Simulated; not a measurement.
# YC3 (built on the sites of a database entry of InC3): a soft mode frozen in

Aim: this structure of YC3 (built on the sites of a database entry of InC3) is to be tested for unstable modes, and one is followed downhill.

Method: DFT PBEsol, scalar-relativistic, plane waves, PAW.

The structure was built from a prototype and need not be the compound's stable phase.

### Step 1. The starting structure

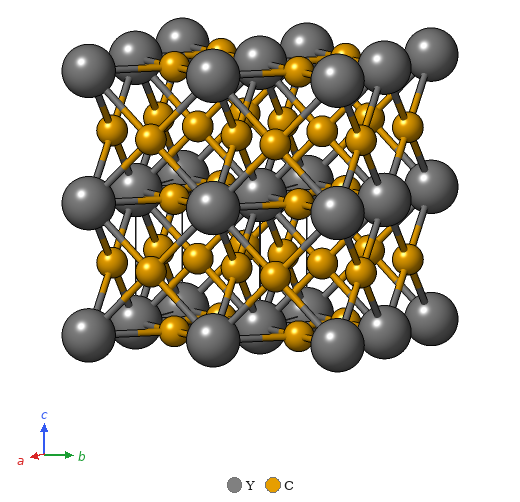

The cell as given, slightly off an axis (yttrium grey, carbon orange). 2×2×2 cells are drawn. Some periodic images of atoms are drawn too.

Structure file:

```cif
data_structure
_symmetry_space_group_name_H-M 'P 1'
_symmetry_Int_Tables_number 1
_cell_length_a 3.4934
_cell_length_b 3.4934
_cell_length_c 3.4934
_cell_angle_alpha 90.000
_cell_angle_beta 90.000
_cell_angle_gamma 90.000
_cell_volume 42.63
loop_
_atom_site_label
_atom_site_type_symbol
_atom_site_fract_x
_atom_site_fract_y
_atom_site_fract_z
_atom_site_occupancy
Y1 Y 0.00000 0.00000 0.00000 1
C2 C 0.00000 0.50000 0.50000 1
C3 C 0.50000 0.00000 0.50000 1
C4 C 0.50000 0.50000 0.00000 1
```

### Step 2. Response at finite wavevector

The cell comes from relaxations at this level that are not shown. Stability and thermal properties need the whole zone. Linear response on a 2×2×2 q mesh gives force constants as far as a supercell of that size would.

input.yaml

```yaml
crystal:
  lattice:
    - [3.4934150787, 0.0, 0.0]
    - [0.0, 3.4934150787, 0.0]
    - [0.0, 0.0, 3.4934150787]
  atoms:
    - { symbol: "Y", position: [0.0, 0.0, 0.0] }
    - { symbol: C, position: [0.0, 0.5, 0.5] }
    - { symbol: C, position: [0.5, 0.0, 0.5] }
    - { symbol: C, position: [0.5, 0.5, 0.0] }
kpoints:
  mp_grid: { grid: [10, 10, 10] }
hamiltonian:
  xc: pbesol
scf:
  occupations: { method: methfessel_paxton, width: 0.15 }
output:
  eigenvalues: true
phonons:
  method: dfpt
  qmesh: [2, 2, 2]
  temperatures: { t_max: 1000, t_step: 50 }
  qpath:
    path:
      - [[0.0, 0.0, 0.0], [0.0, 0.5, 0.0], [0.5, 0.5, 0.0], [0.0, 0.0, 0.0], [0.5, 0.5, 0.5], [0.0, 0.5, 0.0]]
      - [[0.5, 0.5, 0.5], [0.5, 0.5, 0.0]]
    npoints: 10
```

The run is started by

```console
$ dft run input.yaml --threads 8 --pin off --max-ram 14336MiB --backend cpu --events-out ev --progress --plain --runs-dir out
```

Numbers of over 12 decimals in the logs are rounded to 6 here.

The log of the run:

```text
Engine: dft, x86_64-unknown-linux-gnu
Pseudopotentials: kind: paw
Pseudopotential: Y, paw, valence charge 11, recommended cutoff 420 eV (normal), Y.paw
Pseudopotential: C, paw, valence charge 4, recommended cutoff 420 eV (normal), C.paw
Functional definition: PBEsol
  exchange = pbesol_x
  correlation = pbesol_c
Crystal: 4 atoms, lattice volume = 42.633 Å³
Basis set: ecut = 420 eV, 847 PW (Γ), exchange–correlation on 48×48×48 points (8 copies of the dense FFT grid, shifted against one another)
Bands: 16, of which v1, the nominal top of the filled ones, is band 12 counted from 1 (11 counted from 0)
Symmetry: 48 space group operations
k-points: 56 of 1000
Non-local potential: Y, projectors of the file, l = 0: 3, l = 1: 2, l = 2: 2, l = 3: 1
Non-local potential: C, projectors of the file, l = 0: 2, l = 1: 2, l = 2: 1
PAW form: soft (Blöchl's): semilocal exchange-correlation on the pseudo side does not see the compensation charge
PAW frozen core: Y, regenerated for the run's functional, and the local potential with it (the file was generated under x = pbe(κ = 0.804, μ = 0.219515), c = pbe(β = 0.066725))
PAW frozen core: C, regenerated for the run's functional, and the local potential with it (the file was generated under x = pbe(κ = 0.804, μ = 0.219515), c = pbe(β = 0.066725))
PAW one-centre angular grid: Y, 590 points (default); XC on 64 Gauss nodes
PAW one-centre angular grid: C, 110 points (default); XC on 64 Gauss nodes
Initial density: superposition of atomic densities (neutral atoms: chi_scale 0, normalization atom), corrected by the library's trained network
Initial wavefunctions: pseudopotential atomic-orbital guess
Functional: x = pbesol(κ = 0.804, μ = 0.123457), c = pbesol(β = 0.046)
SCF iter   1: F=—  HF=-4527.045788 eV  |F-HF|=—  |Δ(HF+E_count)|=         —  Δρ=7.04e-3  dr2=1.61e-2  ethr=1.77e-3  ⟨swp⟩=5.4  Hψ=4137  notcnv=0
preconditioner: auto → none  [insulator: Δε(μ)=0.099 eV  Ē_g=12.029 eV  σ=0.150 eV  W_gap=0.52  n_scr=6 (ndim 8)  ℏωp=26.1 eV  f_vac=0.000  D(μ)=1.20/eV (n_scr^D=6)  ε∞_Penn≈5.7]
SCF iter   2: F=—  HF=-4527.038822 eV  |F-HF|=—  |Δ(HF+E_count)|=   6.97e-3  S|Δr|=    0.00e0  Δρ=1.96e-3  dr2=1.09e-3  ethr=6.98e-5  ⟨swp⟩=2.5  Hψ=1782  notcnv=0
SCF iter   3: F=—  HF=-4527.038578 eV  |F-HF|=—  |Δ(HF+E_count)|=   2.45e-4  S|Δr|=    0.00e0  Δρ=4.05e-4  dr2=4.40e-5  ethr=4.75e-6  ⟨swp⟩=2.3  Hψ=1260  notcnv=0
SCF iter   4: F=—  HF=-4527.038581 eV  |F-HF|=—  |Δ(HF+E_count)|=   3.59e-6  S|Δr|=    0.00e0  Δρ=1.49e-4  dr2=2.63e-6  ethr=1.91e-7  ⟨swp⟩=2.1  Hψ=1270  notcnv=0
SCF iter   5: F=—  HF=-4527.038589 eV  |F-HF|=—  |Δ(HF+E_count)|=   7.52e-6  S|Δr|=    0.00e0  Δρ=1.37e-5  dr2=6.52e-8  ethr=1.14e-8  ⟨swp⟩=2.4  Hψ=1561  notcnv=0
SCF iter   6: F=—  HF=-4527.038589 eV  |F-HF|=—  |Δ(HF+E_count)|=   2.78e-8  S|Δr|=    0.00e0  Δρ=4.18e-6  dr2=2.85e-9  ethr=2.83e-10  ⟨swp⟩=2.1  Hψ=1491  notcnv=0
SCF iter   7: F=—  HF=-4527.038589 eV  |F-HF|=—  |Δ(HF+E_count)|=  8.39e-10  S|Δr|=    0.00e0  Δρ=4.57e-7  dr2=6.71e-11  ethr=1.24e-11  ⟨swp⟩=2.1  Hψ=1508  notcnv=0
SCF iter   8: F=-4527.038589 eV  HF=-4527.038589 eV  |F-HF|=0.00e0  |Δ(HF+E_count)|=  1.09e-11  S|Δr|=    0.00e0  Δρ=4.08e-8  dr2=4.57e-13  ethr=1.00e-12  ⟨swp⟩=5.8  Hψ=3672  notcnv=0
SCF 1 converged in 8 iterations: F = -4527.038589 eV  dr2 = 4.57e-13
  greatest PAW one-centre occupation: 0.993 electrons in one spin orbital (limit 2), on the Y atom at site 0 (counted from 0), in its partial waves of l = 0
phonons: the bands overlap, so this run is a metal and interpolates without the dipole-dipole term. If the crystal is really an insulator or semiconductor, its LO-TO splitting is missing
NSCF: frozen V_eff on 56 k-points
NSCF: frozen V_eff on 216 k-points
DFPT response loops at q = (0, 0, 0) (fractional): preconditioner auto → Kerker (q_TF=auto, 2.462 Å⁻¹) (partly filled bands, converged f_vac=0.000); β = 1.00, the filter's whole step (`scf.mixing.beta` (0.50) is not read by the response loops under this deck's `scf.mixing.preconditioner`; to damp them name `kerker` or `kerker_dos`, under which they read `scf.mixing.beta`, and type it under 1.00, their step now; both keys bind the ground state too); Broyden in place of MSR1
NSCF: frozen V_eff on 432 k-points
DFPT response loops at q = (0, 0, -0.5) (fractional): mixed as the last ones told, above
NSCF: frozen V_eff on 432 k-points
DFPT response loops at q = (0, -0.5, -0.5) (fractional): mixed as the last ones told, above
NSCF: frozen V_eff on 432 k-points
DFPT response loops at q = (-0.5, -0.5, -0.5) (fractional): mixed as the last ones told, above
SCF converged after 8 iterations
Stability not checked: this state was not tested for a lower state beside it, because cold or Methfessel-Paxton smearing, or corrected tetrahedra, fill the levels in a way that the test cannot read (fill_not_monotonic; see scf.lower_state_search)
Free energy (F): -4527.038589 eV
Harris-Foulkes:  -4527.038589 eV  (|F-HF|=0.00e0)
Internal energy: -4527.041685 eV  (E = F + TS)
E sigma→0 (E₀):  -4527.039363 eV
Entropy (-TS):   0.003096 eV (0.774 meV/atom)
Fermi energy:    11.665295 eV
--- Per-component energies (eV) ---
  E_band       = -15.828371
  E_kinetic    = 548.342560
  E_local      = -589.548519  (includes V_loc(G=0)·N_el)
  E_nonlocal   = 135.624951
  E_hartree    = 165.593685
  E_xc         = -311.977070
  E_vxc        = -372.459155  (∫ρ·V_xc dr)
  E_paw        = -3054.846313  (= ΣΔE_a)
  E_vpaw       = -68.975602  (= ΣTr[D̂ρ^β])
  E_aug_tail   = 0.000010  (compensation charges beyond the density's cutoff)
  E_ewald      = -1420.443062
  E_core_change = 0.212074  (= ΣΔE_core)
  E_smearing   = 0.003096  (= −TS)
  E_closure    = 0.000000  (closes the sum)
  Σ components = -4527.038589   (vs F -4527.038589, Δ=0.00e0)
--- Band table (eV; the first three rows and the last of 56) ---
  k-point 0: bands = [... 8 lower, 8.5877, 8.5877, 12.5263, 12.5263, 12.5263, 16.0134, 16.0134, 16.0134]
  k-point 1: bands = [... 8 lower, 8.5536, 8.7792, 11.9845, 12.2587, 12.2587, 15.7425, 15.8739, 15.8739]
  k-point 2: bands = [... 8 lower, 8.4370, 9.3371, 10.9354, 11.8157, 11.8157, 15.2127, 15.5059, 15.5059]
  k-point 55: bands = [... 8 lower, 8.7519, 8.7519, 8.7519, 15.4956, 15.4956, 15.4956, 16.2234, 16.2234]
--- Phonons (Γ-DFPT): 3 representative perturbations + reference (Σ response iterations 9) ---
  ASR residual: 5.276e-5 → 0.000e0 eV/Å²; symmetrization residual: 2.754e-6 eV/Å²
  ASR residual per site (eV/Å²): 5.28e-5 3.97e-6 3.97e-6 3.97e-6
  Γ frequencies (cm⁻¹): -517.49 -517.49 -517.49 0.00 0.00 0.00 386.91 386.91 386.91 448.27 448.27 448.27
--- Phonons (arbitrary-q DFPT): 4 irreducible q on the 2×2×2 mesh ---
  q = [0.0000, 0.0000, 0.0000] (star 1, of the zone-centre solve; hermiticity 3.59e-7, symmetrization 8.11e-14): -517.49 -517.49 -517.49 -0.00 -0.00 0.00 386.91 386.91 386.91 448.27 448.27 448.27
  q = [0.0000, 0.0000, -0.5000] (star 3, 7 solved perturbations in 1332 linear systems a pass and spin channel, the states on 216 of 1000 k-point pairs; hermiticity 2.54e-7, symmetrization 8.61e-9): -517.85 -517.85 -322.34 120.31 120.31 226.66 343.63 343.63 393.34 407.50 422.75 422.75
  q = [0.0000, -0.5000, -0.5000] (star 3, 7 solved perturbations in 1332 linear systems a pass and spin channel, the states on 216 of 1000 k-point pairs; hermiticity 2.19e-7, symmetrization 5.35e-9): -424.39 -334.22 -277.06 113.05 150.08 150.08 188.60 372.32 372.32 454.66 454.66 477.73
  q = [-0.5000, -0.5000, -0.5000] (star 1, 3 solved perturbations in 468 linear systems a pass and spin channel, the states on 216 of 1000 k-point pairs; hermiticity 3.10e-7, symmetrization 1.09e-11): -797.80 -286.58 -286.58 -286.58 -243.27 -243.27 363.26 363.26 363.26 473.89 473.89 473.89
  sum rule: each row above includes the acoustic sum rule's correction from the zone centre's row sums; it moved no ω² by more than (0.40 cm⁻¹)²
  mesh force constants: q→R imaginary residual 1.64e-17; ASR residual 5.276e-5 → 0.000e0 eV/Å²; symmetrization residual 5.329e-15 eV/Å²
  interpolated dispersion: 62 rows × 12 modes
  density of states and harmonic sums: on the 18×18×18 q-mesh, interpolated from the force constants of a 2×2×2 supercell (no non-analytic term)
  largest difference from the sums on the solved wave vectors: F 1.66e-2 eV, S 2.50e-5 and C_V 1.41e-5 eV/K
  zero-point energy: 0.165362 eV/cell   skipped modes (ω ≤ 0): 857, of them read as no rigid motion or as one in doubt: 854 (3.849e0 modes/cell left out, lowest -797.80 cm⁻¹)   left out of the sums: 3.21e-1 of the cell's modes: C_V's classical limit lies that fraction below 3 k_B per atom; for a crystal, a wire or a layer, F and S can be off by more, and a phonons.interpolated_qmesh denser along its periods is the remedy for the sampling
```

It took 16 s on 8 threads of Intel Xeon 6975P-C (Granite Rapids), shared host; peak memory 0.79 GiB.

In the SCF lines HF is the Harris–Foulkes energy and dr2 the Hartree energy of the density residual, in eV; the loop may stop once dr2 is under the threshold and the program's other checks hold. Hψ counts applications of the Hamiltonian.

Numbers from this step:

```
volume per atom                                         : 10.66 Å³
gap on the k-mesh                                       : 0 eV
sum-rule residual before enforcement                    : 5.28e-5 eV/Å²
lowest frequency on the path                            : -797.8 cm⁻¹
point group                                             : m-3m
highest frequency on the path or at a solved wavevector : 478.7 cm⁻¹
highest optical mode at the zone centre (no LO-TO term) : 448.3 cm⁻¹
lowest optical zone-centre mode                         : -517.5 cm⁻¹
lowest mode on the q mesh (acoustic modes at Γ apart)   : -797.8 cm⁻¹
```

Frequencies (cm⁻¹) solved at each irreducible wavevector; negative means imaginary. Frequencies by wavevector, by row:

```csv
q in reciprocal lattice units,star,mode 1,mode 2,mode 3,mode 4,mode 10,mode 11,mode 12
0 0 0,1,-517.5,-517.5,-517.5,0,448.3,448.3,448.3
0 0 -0.5,3,-517.9,-517.9,-322.3,120.3,407.5,422.8,422.8
0 -0.5 -0.5,3,-424.4,-334.2,-277.1,113,454.7,454.7,477.7
-0.5 -0.5 -0.5,1,-797.8,-286.6,-286.6,-286.6,473.9,473.9,473.9
```

Interpolated from a 2×2×2 q mesh, rough between the solved points. Phonon branches along the path, in cm⁻¹:

```csv
point,branch 1,branch 2,branch 3,branch 4,branch 9,branch 10,branch 11,branch 12
Γ,-518,-518,-518,0,387,448,448,448
X,-518,-518,-322,120,393,408,423,423
M,-424,-334,-277,113,372,455,455,478
Γ,-518,-518,-518,0,387,448,448,448
R,-798,-287,-287,-287,363,474,474,474
X,-518,-518,-322,120,393,408,423,423
jump to R,-798,-287,-287,-287,363,474,474,474
M,-424,-334,-277,113,372,455,455,478
```

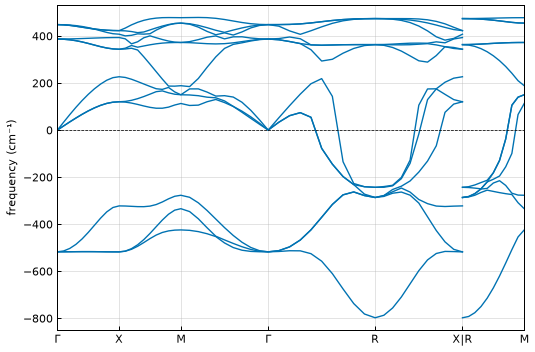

Phonon branches along the path.

Symmetry leaves 4 wavevectors to solve. The lowest mode among them, the acoustic zeros apart, lies at q = (-0.5, -0.5, -0.5) and is imaginary, 797.8i cm⁻¹, so the energy falls along it.

### Step 3. The mode frozen in, largest atomic shift 0 Å

The mode followed lies at q = (0, 0, -0.5) with frequency 517.8i cm⁻¹ and is 2-fold degenerate, one of the unstable modes though not the softest. At small amplitude the distorted cell has space group no. 51 by a symmetry search on the positions. The undistorted cell that holds it gives the zero of energy on the same k mesh.

System of this step: YC3 (built on the sites of a database entry of InC3). It takes space group Pm-3m (No. 221, cubic). Conventional cell: a = 3.493 Å, b = 3.493 Å, c = 3.493 Å, α = 90.00°, β = 90.00°, γ = 90.00°. Nearest to Y lie 12 C at 2.47 Å. Nearest to C lie 4 Y at 2.47 Å and 8 C at 2.47 Å. Nearest to C lie 8 C at 2.47 Å and 4 Y at 2.47 Å. Farther neighbours are not listed.

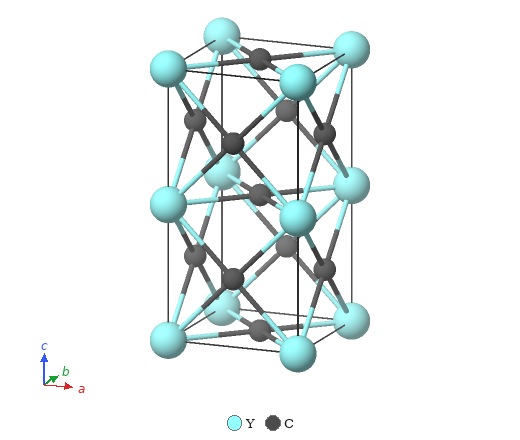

The cell of this step (yttrium light teal, carbon dark grey). Some periodic images of atoms are drawn too.

input.yaml

```yaml
crystal:
  lattice:
    - [3.4934150787, 0.0, 0.0]
    - [0.0, 3.4934150787, 0.0]
    - [0.0, 0.0, 6.9868301574]
  atoms:
    - { symbol: "Y", position: [0.0, 0.0, 0.0] }
    - { symbol: "Y", position: [0.0, 0.0, 0.5] }
    - { symbol: C, position: [0.0, 0.5, 0.25] }
    - { symbol: C, position: [0.0, 0.5, 0.75] }
    - { symbol: C, position: [0.5, 0.0, 0.25] }
    - { symbol: C, position: [0.5, 0.0, 0.75] }
    - { symbol: C, position: [0.5, 0.5, 0.0] }
    - { symbol: C, position: [0.5, 0.5, 0.5] }
kpoints:
  mp_grid: { grid: [8, 8, 4] }
hamiltonian:
  xc: pbesol
scf:
  occupations: { method: methfessel_paxton, width: 0.15 }
output:
  forces: true
  stress: true
  eigenvalues: true
```

The log of the run:

```text
[...]
Crystal: 8 atoms, lattice volume = 85.267 Å³
Basis set: ecut = 420 eV, 1667 PW (Γ), exchange–correlation on 48×48×96 points (8 copies of the dense FFT grid, shifted against one another)
Bands: 31, of which v1, the nominal top of the filled ones, is band 23 counted from 1 (22 counted from 0)
Symmetry: 32 space group operations
[...]
k-points: 45 of 256
[...]
k-point 0: bands = [... 19 lower, 8.8036, 11.5269, 11.5269, 12.0000, 12.5257, 12.5257, 12.5257, 12.8116, ... 4 higher]
  k-point 1: bands = [... 19 lower, 9.2748, 10.9552, 11.5144, 11.5144, 11.7386, 12.1425, 12.1425, 13.7845, ... 4 higher]
  k-point 2: bands = [... 19 lower, 9.7364, 10.3975, 10.3975, 11.6571, 11.6571, 11.6571, 11.6571, 14.8622, ... 4 higher]
  k-point 44: bands = [... 19 lower, 8.9705, 8.9705, 8.9705, 13.9026, 13.9026, 13.9026, 13.9026, 14.6228, ... 4 higher]
[key lines of the parts left out:]
SCF converged after 5 iterations
Free energy (F): -9054.062102 eV
Fermi energy:    11.628474 eV
P = ⅓ Tr σ = 0.1574 GPa (1.574 kbar)
```

It took 0.52 s on 8 threads; peak memory 0.56 GiB; 2.9 s of CPU time.

This step gave:

```yaml
pressure: 0.1574 GPa
energy_from_the_undistorted_cell: 0 meV/atom
```

The run ends at a pressure of 0.16 GPa.

### Step 4. The mode frozen in, largest atomic shift 0.6 Å

The atoms are moved along the unstable eigenvector, the largest shift by 0.6 Å, with the cell fixed.

input.yaml, the sections that differ from step 3:

```yaml
crystal:
  lattice:
    - [3.4934150787, 0.0, 0.0]
    - [0.0, 3.4934150787, 0.0]
    - [0.0, 0.0, 6.9868301574]
  atoms:
    - { symbol: "Y", position: [0.0, 0.0, 0.0] }
    - { symbol: "Y", position: [0.0, 0.0, 0.5] }
    - { symbol: C, position: [0.0, 0.5596818765, 0.25] }
    - { symbol: C, position: [0.0, 0.4403181235, 0.75] }
    - { symbol: C, position: [0.5, -0.1717517061, 0.25] }
    - { symbol: C, position: [0.5, 0.1717517061, 0.75] }
    - { symbol: C, position: [0.5, 0.5, 0.0] }
    - { symbol: C, position: [0.5, 0.5, 0.5] }
# kpoints, hamiltonian, scf, output: as in step 3
```

The log of the run:

```text
[...]
Crystal: 8 atoms, lattice volume = 85.267 Å³
Basis set: ecut = 420 eV, 1667 PW (Γ), exchange–correlation on 48×48×96 points (8 copies of the dense FFT grid, shifted against one another)
Bands: 31, of which v1, the nominal top of the filled ones, is band 23 counted from 1 (22 counted from 0)
Symmetry: 8 space group operations
[...]
k-points: 75 of 256
[...]
k-point 0: bands = [... 19 lower, 10.1919, 10.7775, 11.3312, 11.5800, 11.7832, 12.3376, 12.7646, 12.9609, ... 4 higher]
  k-point 1: bands = [... 19 lower, 9.7302, 10.3758, 11.2901, 11.6579, 12.4377, 12.5016, 12.7455, 12.9874, ... 4 higher]
  k-point 2: bands = [... 19 lower, 9.7046, 10.9828, 10.9828, 11.9411, 11.9411, 12.4053, 12.4053, 13.3816, ... 4 higher]
  k-point 74: bands = [... 19 lower, 9.0866, 9.5135, 9.5135, 13.7780, 13.7780, 13.8569, 13.8569, 15.3431, ... 4 higher]
[key lines of the parts left out:]
SCF converged after 6 iterations
Free energy (F): -9056.172539 eV
Fermi energy:    11.766313 eV
P = ⅓ Tr σ = -3.3200 GPa (-33.200 kbar)
```

Elapsed: 0.8 s, on 8 threads; peak memory 0.59 GiB.

This step gave:

- pressure: -3.320 GPa
- energy from the undistorted cell: -263.9 meV/atom

The energy, extrapolated to zero smearing, is -263.95 meV/atom against the undistorted cell.

The run ends at a pressure of -3.32 GPa, with forces up to 2.0 eV/Å.

### Step 5. Energy along the mode, all amplitudes (two of the runs are shown above)

An imaginary frequency means negative curvature, so the energy should fall and then rise again as anharmonic terms take over.

This step gave:

* depth at the lowest point sampled: 263.9 meV/atom
* largest atomic shift at that point: 0.6 Å

Table of energy from the parent by largest atomic shift:

```csv
largest atomic shift (Å),energy from the parent (meV/atom)
0.000,0
0.040,-2.60
0.080,-9.79
0.140,-27.6
0.220,-62.4
0.320,-117
0.450,-193
0.600,-264
```

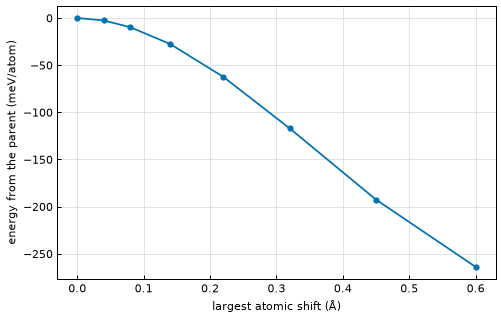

Energy from the parent, plotted against largest atomic shift.

Displacement at unit largest shift by atom:

```csv
atom,x (Å),y (Å),z (Å),size
Y1,0.00,0.00,0.00,0.00
Y2,0.00,0.00,0.00,0.00
C3,0.00,0.35,0.00,0.35
C4,0.00,-0.35,0.00,0.35
C5,0.00,-1.00,0.00,1.00
C6,0.00,1.00,0.00,1.00
C7,0.00,0.00,0.00,0.00
C8,0.00,0.00,0.00,0.00
```

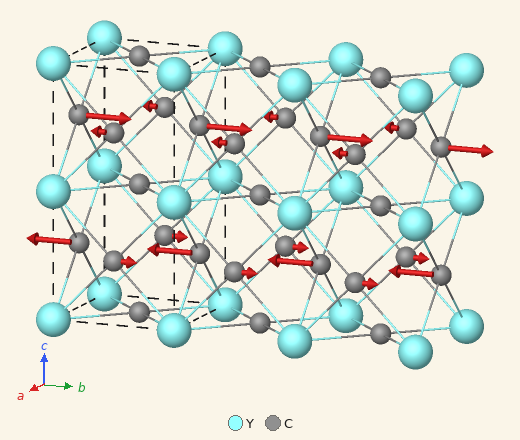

Displacement at unit largest shift as arrows, the longest 1 Å. 1×3×1 cells are drawn. Some periodic images of atoms are drawn too.

The lowest of the steps tried is the last one, at 0.6 Å, 264 meV/atom below the parent; the bottom of the well need not coincide with a step.

(Continued in part 2 of 3.)

[Logs are printed without paths, hosts, clocks, repeated set-up lines and the standing remarks that a program may print on its own settings, such as how far it seeks lower states.]

[Hosts, paths, dates, database ids (printed as entryN), source tags and the programs' standing remarks are cut or masked in the printed files.]
